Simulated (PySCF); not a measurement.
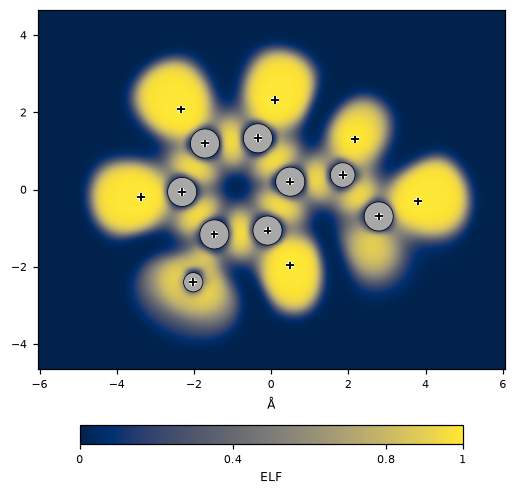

The ELF on a plane through atoms (crosses mark nuclei in the plane; grey discs cover the cores).

These are results of PySCF 2.14.0, B3LYP/def2-SVPD, SCF density, gas phase, not measurements.

Candidates:
A. C$_{7}$H$_{8}$FN (SMILES CNc1cccc(F)c1)
B. C$_{5}$H$_{9}$P (SMILES CCCCC#P)
C. C$_{6}$H$_{7}$N$_{3}$ (SMILES c1cnc(C2CC2)nn1)

**Which system is this?**

Candidate A: C$_{7}$H$_{8}$FN on the plane of atoms C3, C9 and C7, which holds C, N, F and H. C–F (1.35 Å): the ELF peaks at about 0.85 between the atoms: a polar covalent bond. C–N (1.37 Å): the ELF peaks at about 0.95 between the atoms, as expected for localised, covalent bonding.

Timing: 3 timed runs behind this (TDDFT B3LYP/def2-SVPD; inputs of 15 to 17 atoms) needed 29 to 50 s of wall time each, on one thread of Arm Neoverse V1 or Arm Neoverse V2. The hosts were shared with other jobs, which can slow a run.
